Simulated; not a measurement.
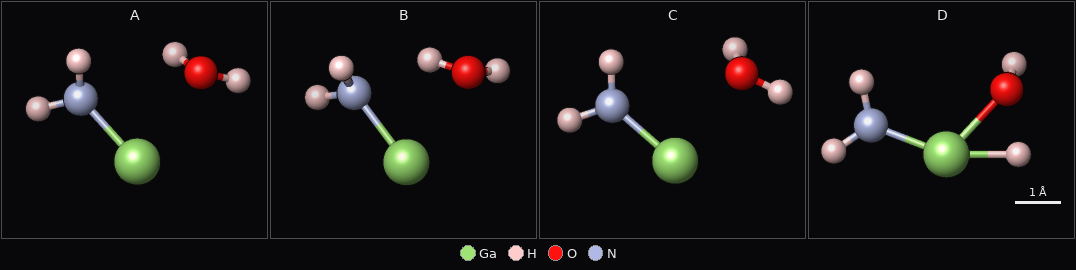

4 geometries from a converged minimum-energy path of GaNH$_{4}$O, shuffled. The picture is a ball-and-stick view, seen at a tilt.

Computed with RKS B3LYP/def2-SVP. Settings: 5 movable images; climbing image; force threshold 0.03 eV/Å; iteration limit 60; starting path through a guess of the saddle point.

Q: Which frame is the top of the path?

A: D. In order along the path, whose images run from 0 to 6: D (image 2, +2.39 eV), C (image 4, +0.60 eV), A (image 5, +0.56 eV), B (image 6, +0.52 eV). Breaking: Ga–H (1.56 → 2.97 Å), Ga–O (1.80 → 2.45 Å). Forming: H–O (2.96 → 0.97 Å).

Run times: of two timed runs behind this, the shorter took 37 s of wall time and the longer 1.8 min, on 2 threads of Arm Neoverse V2. The hosts were shared, and the program was a development build.
